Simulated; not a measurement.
## How many bands does the GW gap of AsP (honeycomb bilayer) need?

How do accuracy and time trade against each other in G0W0 on AsP (honeycomb bilayer)?

Method: G0W0 on PBE, plane waves, PAW; PAW set soft_1.

### Step 1. Starting point

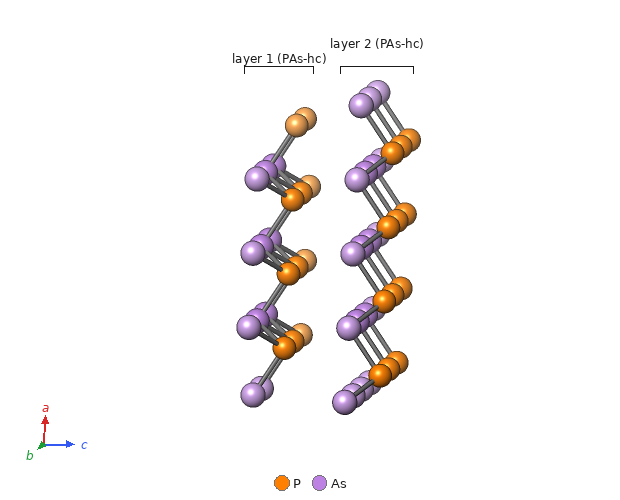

The starting structure, seen from the side, with the c axis across the page (phosphorus orange, arsenic purple). 3×2×1 cells are drawn. Some periodic images of atoms are drawn too.

The cell holds 4 atoms: 2 P and 2 As. Cell: a = 3.440 Å, b = 3.440 Å, c = 34.200 Å, α = 90.0°, β = 90.0°, γ = 120.0°. Regions: layer 1 (PAs-hc), 2 atoms (1 P and 1 As); layer 2 (PAs-hc), 2 atoms (1 P and 1 As). Vacuum lies along c.

The structure was relaxed with PBE-D3(BJ). The runs that relaxed it are not among those shown. The Coulomb interaction is cut off across the vacuum.

### Step 2. 208 empty bands, screening to 41 eV

G0W0 replaces the xc potential by the self-energy, built once from these orbitals. Only a window of levels is corrected, while the sums run over the empty bands that the input names. This step takes PAW set soft_1 files.

Input file input.yaml:

```yaml
crystal:
  lattice:
    - [3.4395743765, 0.0, 0.0]
    - [-1.7197871883, 2.9787587883, 0.0]
    - [0.0, 0.0, 34.2]
  atoms:
    - { symbol: P, position: [0.3333333333, 0.6666666667, 0.4578477812] }
    - { symbol: As, position: [0.6666666667, 0.3333333333, 0.4192466198] }
    - { symbol: P, position: [0.0, 0.0, 0.5807533802] }
    - { symbol: As, position: [0.6666666667, 0.3333333333, 0.5422745579] }
  periodic: [true, true, false]
kpoints:
  mp_grid: { grid: [6, 6, 1] }
hamiltonian:
  xc: pbe
  pseudopotentials: { kind: paw, paw: { folder: soft_1 } }
scf:
  occupations: { method: fixed }
gw:
  n_empty_bands: 208
  ecut_chi: 41
  qp_bands: [v2, c2]
  qp_kpoints: band_edges
  screening: { model: contour_deformation }
```

On the command line:

```console
$ dft run input.yaml --threads 4 --pin off --max-ram 17510MiB --backend cpu --events-out ev --progress --plain --runs-dir out
```

Numbers of over 12 decimals in the logs are rounded to 6 here.

What it wrote:

```text
Engine: dft, aarch64-unknown-linux-gnu
Pseudopotentials: kind: paw
Pseudopotential: P, paw, valence charge 5, recommended cutoff 420 eV (normal), soft_1/P.paw
Pseudopotential: As, paw, valence charge 15, recommended cutoff 420 eV (normal), soft_1/As.paw
Functional definition: PBE
  parameter kappa = 0.804
  parameter beta = 0.066725
  exchange = pbe_x(kappa = kappa, mu = beta*pi^2/3)
  correlation = pbe_c(beta = beta)
Crystal: 4 atoms, lattice volume = 350.402 Å³
Basis set: ecut = 420 eV, 6823 PW (Γ)
Bands: 24, of which v1, the nominal top of the filled ones, is band 20 counted from 1 (19 counted from 0)
Symmetry: 6 space group operations
Space group: P3m1 (ITA 156), of the structure as read, at distance tolerance 7.0e-5 Å
k-points: 7 of 36 (time reversal used)
Non-local potential: P, projectors of the file, l = 0: 2, l = 1: 2, l = 2: 1
Non-local potential: As, projectors of the file, l = 0: 2, l = 1: 2, l = 2: 3, l = 3: 1
PAW form: soft (Blöchl's): semilocal exchange-correlation on the pseudo side does not see the compensation charge
PAW one-centre angular grid: P, 110 points (default); XC on 64 Gauss nodes
PAW one-centre angular grid: As, 590 points (default); XC on 64 Gauss nodes
Initial density: superposition of atomic densities (neutral atoms: chi_scale 0, normalization atom)
Initial wavefunctions: pseudopotential atomic-orbital guess
Functional: x = pbe(κ = 0.804, μ = 0.219515), c = pbe(β = 0.066725)
SCF iter   1: F=—  HF=-11223.512218 eV  |F-HF|=—  |Δ(HF+E_count)|=         —  Δρ=1.65e-2  dr2=1.31e0  ethr=3.10e-3  ⟨swp⟩=7.1  Hψ=843  notcnv=0  defer=14
preconditioner: auto → Resta (q_TF=auto, 1.900 Å⁻¹)  ε∞=2.1  [insulator: Δε(μ)=0.838 eV  Ē_g=8.613 eV  n_scr=20 (ndim 8)  ℏωp=8.9 eV  f_vac=0.716  ε∞_Penn≈2.1  vacuum switching on, ρ_ref=5.4e-3 e/Å³]
SCF iter   2: F=—  HF=-11223.534183 eV  |F-HF|=—  |Δ(HF+E_count)|=   2.20e-2  Δρ=9.91e-3  dr2=2.64e0  ethr=3.10e-3  ⟨swp⟩=3.9  Hψ=343  notcnv=0  defer=11
SCF iter   3: F=—  HF=-11223.395003 eV  |F-HF|=—  |Δ(HF+E_count)|=   1.39e-1  Δρ=7.60e-3  dr2=7.47e-1  ethr=3.10e-3  ⟨swp⟩=4.1  Hψ=324  notcnv=0  defer=13
SCF iter   4: F=—  HF=-11223.333628 eV  |F-HF|=—  |Δ(HF+E_count)|=   6.14e-2  Δρ=3.44e-3  dr2=1.49e-1  ethr=1.87e-3  ⟨swp⟩=2.0  Hψ=278  notcnv=0  defer=14
SCF iter   5: F=—  HF=-11223.318433 eV  |F-HF|=—  |Δ(HF+E_count)|=   1.52e-2  Δρ=9.08e-4  dr2=1.33e-2  ethr=3.72e-4  ⟨swp⟩=2.7  Hψ=255  notcnv=0  defer=14
SCF iter   6: F=—  HF=-11223.317677 eV  |F-HF|=—  |Δ(HF+E_count)|=   7.55e-4  Δρ=2.67e-4  dr2=1.59e-4  ethr=3.31e-5  ⟨swp⟩=3.4  Hψ=253  notcnv=0  defer=14
SCF iter   7: F=—  HF=-11223.317898 eV  |F-HF|=—  |Δ(HF+E_count)|=   2.20e-4  Δρ=1.46e-4  dr2=4.71e-5  ethr=3.98e-7  ⟨swp⟩=3.4  Hψ=384  notcnv=0  defer=14
SCF iter   8: F=—  HF=-11223.317948 eV  |F-HF|=—  |Δ(HF+E_count)|=   5.03e-5  Δρ=3.68e-5  dr2=5.07e-6  ethr=1.18e-7  ⟨swp⟩=3.6  Hψ=377  notcnv=0  defer=14
SCF iter   9: F=—  HF=-11223.317946 eV  |F-HF|=—  |Δ(HF+E_count)|=   2.26e-6  Δρ=1.43e-5  dr2=5.44e-7  ethr=1.27e-8  ⟨swp⟩=2.9  Hψ=328  notcnv=0  defer=14
SCF iter  10: F=-11223.317946 eV  HF=-11223.317946 eV  |F-HF|=3.68e-8  |Δ(HF+E_count)|=   6.83e-8  Δρ=3.95e-6  dr2=5.74e-8  ethr=2.50e-10  ⟨swp⟩=14.0  Hψ=992  notcnv=0
SCF 1 converged in 10 iterations: F = -11223.317946 eV  dr2 = 5.74e-8
  greatest PAW one-centre occupation: 0.999 electrons in one spin orbital (limit 2), on the As atom at site 3 (counted from 0), in its partial waves of l = 2
NSCF: frozen V_eff on 7 k-points
G₀W₀ screening: q 1/7
[... further progress lines ...]
SCF converged after 10 iterations
Free energy (F): -11223.317946 eV
Harris-Foulkes:  -11223.317946 eV  (|F-HF|=3.68e-8)
Internal energy: -11223.317946 eV  (E = F + TS)
E sigma→0 (E₀):  -11223.317946 eV
Fermi energy:    -4.984542 eV
--- Per-component energies (eV) ---
  E_band       = -1035.114396
  E_kinetic    = 327.764544
  E_local      = -89235.713447  (includes V_loc(G=0)·N_el)
  E_nonlocal   = -719.833398
  E_hartree    = 44549.831538
  E_xc         = -284.382089
  E_vxc        = -266.454661  (∫ρ·V_xc dr)
  E_paw        = -5143.493587  (= ΣΔE_a)
  E_vpaw       = -240.557573  (= ΣTr[D̂ρ^β])
  E_aug_tail   = -0.000012  (compensation charges beyond the density's cutoff)
  E_ewald      = 39282.508506
  E_smearing   = -0.000000  (= −TS)
  E_closure    = -0.000000  (closes the sum)
  Σ components = -11223.317946   (vs F -11223.317946, Δ=0.00e0)
--- Band table (eV; the first three rows and the last of 7) ---
  k-point 0: bands = [... 16 lower, -6.0248, -5.5677, -5.5677, -5.0045, -3.1604, -2.4617, -2.2661, -2.2661]
  k-point 1: bands = [... 16 lower, -6.7503, -6.7282, -6.2836, -4.9845, -3.3657, -2.8274, -1.5627, -1.1321]
  k-point 2: bands = [... 16 lower, -7.6909, -7.2193, -6.7189, -6.0377, -4.3305, -3.3403, -1.9450, -1.2737]
  k-point 6: bands = [... 16 lower, -8.2837, -7.9942, -7.4236, -7.2120, -4.0475, -3.4208, -1.3438, -0.8654]
--- G₀W₀: contour deformation, 7 samples at zero and on the imaginary axis and 2 off it, 36 q-points, 208 empty bands' worth ---
  eigenvalues of the whole cell's RPA ε∞ on this k-mesh (on a slab, of 1 + 4πα/V) = 1.2197, 4.8954, 4.8954; static W/v taken at q = 0 is 0.395540
  gw.qp_kpoints: band_edges: 6 of 7 stored k-points solved, in 1 pass; an edge of the gap read off the rows below is read off those points alone
    valence top: of the k-points left out ik 5 came nearest to being solved in a further pass, in band 20 (counted from 1, as in the quasiparticle table): it holds the edge there only if its correction is more favourable than any solved in that band by at least 1.517 eV; those differ by 0.088 eV
    conduction bottom: of the k-points left out ik 5 came nearest to being solved in a further pass, in band 21 (counted from 1, as in the quasiparticle table): it holds the edge there only if its correction is more favourable than any solved in that band by at least 0.974 eV; those differ by 0.394 eV
    ik  band        ε_KS         Σx   Σc(E_QP)       V_xc       Z   E_QP_lin       E_QP  E_QP is
     0    19     -5.5677   -16.5189     1.4966   -15.0361  0.7454    -5.5538    -5.5538  root
     0    20     -5.0045   -14.1939     1.1780   -12.8676  0.7412    -5.1532    -5.1528  root
     0    21     -3.1604   -10.1395    -3.6550   -14.6554  0.7510    -2.2842    -2.2995  root
     0    22     -2.4617   -10.0644    -3.7921   -14.7287  0.7482    -1.5669    -1.5894  root
     1    19     -6.2836   -16.3776     1.6955   -14.6399  0.7430    -6.3263    -6.3258  root
     1    20     -4.9845   -14.9385     1.2911   -13.5400  0.7393    -5.0921    -5.0919  root
     1    21     -3.3657    -9.0593    -3.4750   -13.2323  0.7465    -2.6515    -2.6677  root
     1    22     -2.8274    -8.9708    -3.5081   -13.1763  0.7397    -2.1223    -2.1300  root
     2    19     -6.7189   -15.3369     1.8855   -13.2602  0.7178    -6.9114    -6.9101  root
     2    20     -6.0377   -15.2657     1.6555   -13.4674  0.7226    -6.1806    -6.1805  root
     2    21     -4.3305    -8.5594    -3.1397   -12.2458  0.7554    -3.7771    -3.7839  root
     2    22     -3.3403    -8.5599    -3.3781   -12.5331  0.7492    -2.7332    -2.7451  root
     3    19     -7.5755   -16.5644     2.2353   -14.2037  0.7216    -7.7015    -7.7008  root
     3    20     -6.8784   -15.2221     1.9536   -13.0766  0.7107    -7.0719    -7.0704  root
     3    21     -4.0324    -8.4970    -3.3311   -12.3959  0.7531    -3.4580    -3.4646  root
     3    22     -3.6322    -8.1138    -3.3970   -12.0772  0.7548    -3.0574    -3.0658  root
     4    19     -6.4454   -15.0479     1.8980   -12.9220  0.7186    -6.6754    -6.6734  root
     4    20     -5.4714   -15.5038     1.5160   -13.8841  0.7320    -5.5755    -5.5752  root
     4    21     -2.8512    -8.8314    -3.4114   -12.8749  0.7351    -2.2120    -2.2192  root
     4    22     -2.4685    -8.4818    -3.6323   -12.7675  0.7309    -1.8046    -1.8152  root
     6    19     -7.4236   -15.8193     2.4769   -13.1316  0.6915    -7.6350    -7.6344  root
     6    20     -7.2120   -16.1219     2.1380   -13.8243  0.7144    -7.3744    -7.3716  root
     6    21     -4.0475    -7.5516    -3.2023   -11.2212  0.7486    -3.5759    -3.5803  root
     6    22     -3.4208    -7.7291    -3.3050   -11.5487  0.7475    -2.9001    -2.9063  root
```

Run time: 70 s. Hardware: 4 threads of Arm Neoverse V1, shared host; peak memory 2 GiB.

This step gave:

| Item | Value |
| --- | --- |
| bands summed | 228 |
| plane waves in the screening matrix | 197 |
| q-points in the mesh | 36 |
| G0W0 gap on the mesh | 1.308 eV |
| k of the valence top | 0, 0.1667, 0 |
| k of the conduction bottom | 0, 0.3333, 0 |
| starting gap on the mesh | 0.6540 eV |
| Z at the valence top | 0.7393 |
| Z at the conduction bottom | 0.7554 |
| least direct G0W0 gap on the computed points | 2.397 eV |

The gap on the mesh goes from 0.65 eV to 1.31 eV, a correction of +0.65 eV. Between the two edge states, bare exchange in place of the xc potential would open the gap by 5.08 eV, and correlation takes back 4.43 eV.

### Step 3. 516 empty bands, screening to 75 eV

Bands and screening cutoff are moved together, since each hides the error of the other.

Edit input.yaml of step 2 so:

```diff
@@ -18,5 +18,6 @@
   occupations: { method: fixed }
+  convergence: { dr2_threshold: 1.0e-10 }
 gw:
-  n_empty_bands: 208
-  ecut_chi: 41
+  n_empty_bands: 516
+  ecut_chi: 75.0
   qp_bands: [v2, c2]
```

What it wrote:

```text
[...]
Crystal: 4 atoms, lattice volume = 350.402 Å³
Basis set: ecut = 420 eV, 6823 PW (Γ)
Bands: 24, of which v1, the nominal top of the filled ones, is band 20 counted from 1 (19 counted from 0)
[... 1 set-up line as in the run before ...]
[...]
k-points: 7 of 36 (time reversal used)
[...]
SCF iter   1: F=—  HF=-11223.512218 eV  |F-HF|=—  |Δ(HF+E_count)|=         —  Δρ=1.65e-2  dr2=1.31e0  ethr=3.10e-3  ⟨swp⟩=7.1  Hψ=843  notcnv=0  defer=14
[...]
SCF iter  15: F=-11223.317946 eV  HF=-11223.317946 eV  |F-HF|=5.82e-11  |Δ(HF+E_count)|=  4.55e-11  Δρ=2.77e-8  dr2=2.42e-11  ethr=1.00e-12  ⟨swp⟩=1.4  Hψ=381  notcnv=0
SCF 1 converged in 15 iterations: F = -11223.317946 eV  dr2 = 2.42e-11
[...]
NSCF: frozen V_eff on 7 k-points
G₀W₀ screening: q 1/7
[... further progress lines ...]
SCF converged after 15 iterations
Free energy (F): -11223.317946 eV
[...]
Internal energy: -11223.317946 eV  (E = F + TS)
E sigma→0 (E₀):  -11223.317946 eV
Fermi energy:    -4.984725 eV
[...]
--- Band table (eV; the first three rows and the last of 7) ---
  k-point 0: bands = [... 16 lower, -6.0249, -5.5680, -5.5680, -5.0046, -3.1605, -2.4619, -2.2662, -2.2662]
  k-point 1: bands = [... 16 lower, -6.7503, -6.7283, -6.2839, -4.9847, -3.3658, -2.8277, -1.5627, -1.1321]
  k-point 2: bands = [... 16 lower, -7.6910, -7.2196, -6.7190, -6.0380, -4.3306, -3.3405, -1.9451, -1.2738]
  k-point 6: bands = [... 16 lower, -8.2839, -7.9943, -7.4239, -7.2122, -4.0475, -3.4210, -1.3439, -0.8655]
[...]
bands read: the sum over 536 bands ends inside a degenerate multiplet in 1 slot, whose members it reads at an even weight; the widest, k=0: bands 536 to 537 (counted from 1) at 1/2 each
[...]
0    19     -5.5680   -16.5189     1.1287   -15.0361  0.7397    -5.9249    -5.9221  root
     0    20     -5.0046   -14.1939     0.8945   -12.8676  0.7357    -5.4406    -5.4363  root
     0    21     -3.1605   -10.1395    -3.9250   -14.6554  0.7456    -2.5650    -2.5695  root
     0    22     -2.4619   -10.0645    -4.0778   -14.7288  0.7427    -1.8664    -1.8754  root
     1    19     -6.2839   -16.3776     1.3514   -14.6399  0.7374    -6.6768    -6.6702  root
     1    20     -4.9847   -14.9385     0.9798   -13.5401  0.7334    -5.4073    -5.4034  root
     1    21     -3.3658    -9.0593    -3.7151   -13.2324  0.7424    -2.9009    -2.9078  root
     1    22     -2.8277    -8.9709    -3.7519   -13.1764  0.7357    -2.3725    -2.3742  root
[...]
6    19     -7.4239   -15.8194     2.2137   -13.1316  0.6875    -7.9039    -7.8979  root
     6    20     -7.2122   -16.1220     1.8431   -13.8243  0.7115    -7.6713    -7.6668  root
     6    21     -4.0475    -7.5516    -3.3793   -11.2211  0.7457    -3.7552    -3.7572  root
     6    22     -3.4210    -7.7292    -3.4907   -11.5488  0.7446    -3.0898    -3.0922  root
```

The job ended after 6.6 min (4 threads; peak memory 5.6 GiB; 26 min of CPU time).

Numbers from this step:

```
bands summed                                 : 536
plane waves in the screening matrix          : 559
q-points in the mesh                         : 36
G0W0 gap on the mesh                         : 1.420 eV
k of the valence top                         : 0, 0.1667, 0
k of the conduction bottom                   : 0, 0.3333, 0
starting gap on the mesh                     : 0.6541 eV
Z at the valence top                         : 0.7334
Z at the conduction bottom                   : 0.7519
least direct G0W0 gap on the computed points : 2.485 eV
```

Against the run with 6×6×1 mesh, 208 empty bands, screening to 41 eV, PAW set soft_1 files, the gap moves by +0.11 eV.

### Step 4. Convergence and cost

Times are wall times on 4 threads of Arm Neoverse V1, shared host, good to a factor of about two.

| mesh | files | frequency | bands summed | cutoff (eV) | start (eV) | G0W0 (eV) | time | host memory (GiB) |
| --- | --- | --- | --- | --- | --- | --- | --- | --- |
| 6×6×1 | PAW set soft_1 | contour deformation | 228 | 41 | 0.654 | 1.308 | 70 s | 2.0 |
| 6×6×1 | PAW set soft_1 | contour deformation | 536 | 75 | 0.654 | 1.420 | 6.6 min | 5.6 |

The parts of the quasiparticle energy at the two band edges (eV; QP = start + Σx + Σc − Vxc):

| run | edge | start | Σx | Σc | Vxc | Z | QP |
| --- | --- | --- | --- | --- | --- | --- | --- |
| 228 bands | valence top | -4.98 | -14.94 | 1.29 | -13.54 | 0.74 | -5.09 |
| 228 bands | conduction bottom | -4.33 | -8.56 | -3.14 | -12.25 | 0.76 | -3.78 |
| 536 bands | valence top | -4.98 | -14.94 | 0.98 | -13.54 | 0.73 | -5.40 |
| 536 bands | conduction bottom | -4.33 | -8.56 | -3.34 | -12.25 | 0.75 | -3.98 |

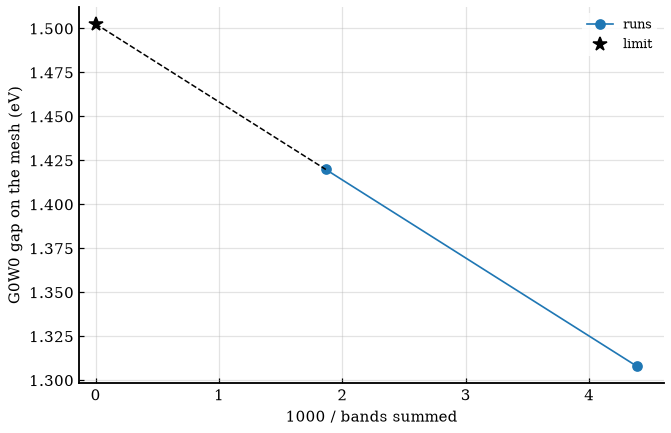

The gap against one over the number of bands; the dashed line carries the two highest rungs to the limit.

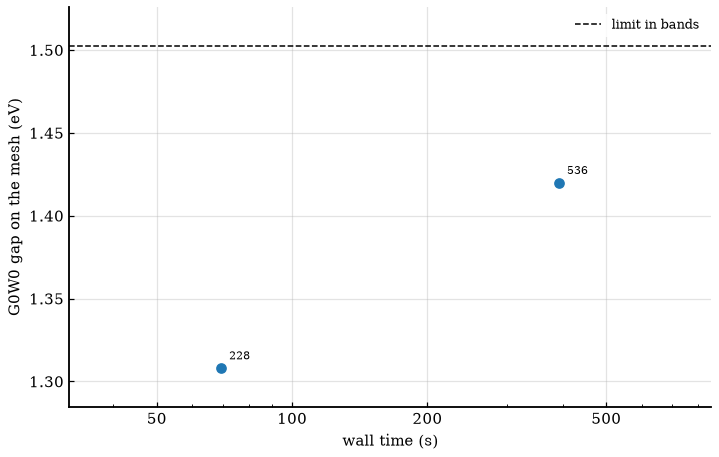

Result against wall time.

### Step 5. What came out

```yaml
228_bands_41_ev: 1.308 eV
536_bands_75_ev: 1.420 eV
estimated_limit_in_bands_and_cutoff: 1.50 eV
mesh_and_start: 6×6×1, PBE
```

**Reading.** A line in one over the bands through the two rungs gives 1.50 eV, +0.08 eV from the top rung; with two points alone it is an unchecked estimate. The rungs stand 0.19 eV (228 bands) and 0.08 eV (536 bands) from it. From 228 to 536 bands the gap moves by +0.11 eV while the time grows 5.6-fold. Σc changes by −0.31 eV at the valence top and −0.20 eV at the conduction bottom, so the levels themselves move more than the gap between them. The 6×6×1 mesh misses a band edge: over a band path and its finer mesh (run apart) the PBE gap is 0.55 eV, so the G0W0 gap over the zone may lie about 0.11 eV below its value on the mesh. The mesh in the plane is coarse for a sheet; gap and any exciton binding can still move on denser ones. The many-body steps are scalar-relativistic: spin-orbit coupling is not in them.

[Paths, hosts, dates, memory and timing lines, banners, echoed tables and standing remarks are left out of the program output.]

[Logs are printed without paths, hosts, clocks, repeated set-up lines and the standing remarks that a program may print on its own settings, such as how far it seeks lower states.]

[Runs of the session that timed out or met a known fault of the program may be left out.]

[Cells called generated may have been cut or substituted from an entry of the Crystallography Open Database or the Materials Project.]

[Hosts, paths, dates, database ids (printed as entryN), source tags and the programs' standing remarks are cut or masked in the printed files.]
